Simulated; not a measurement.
```sh
dft run in.yaml --threads 2 --pin off --events-out ev --progress --plain --max-ram 4352MiB
```

```yaml
crystal:
  periodic: [false, false, false]
  atoms:
    - {symbol: F, position_ang: [1.264494, 0.640330, -0.345706]}
    - {symbol: Si, position_ang: [-0.041290, -0.411704, -0.475251]}
    - {symbol: F, position_ang: [-1.263547, 0.706011, -0.182970]}
    - {symbol: H, position_ang: [0.040343, -0.934636, 1.003927]}
basis:
  gaussian: {orbitals: "def2-TZVPPD.json"}
total_charge: -1
hamiltonian: {xc: {name: wB97M-V}}
```

What structure does this define?

The species is F₂HSi⁻. As SMILES it reads `F[SiH-]F`. Among its groups: Si–H bond. The point group is Cs. Coordination: 1 Si trigonal pyramidal.

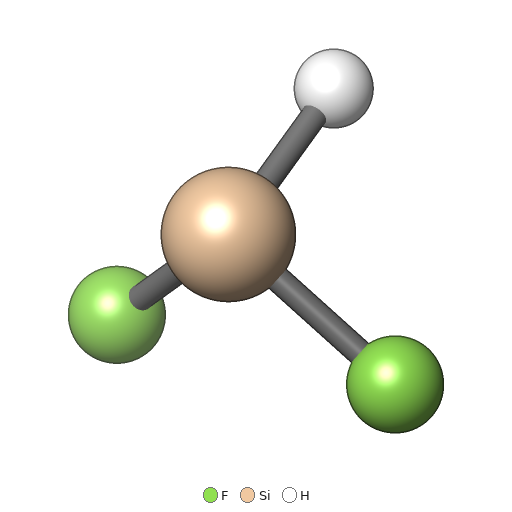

Cost: the wB97M-V/def2-TZVPPD run behind this (4 atoms in its input) took 4 s of wall time on 2 threads of Arm Neoverse V2. The host was shared with other jobs. The program was a development build.
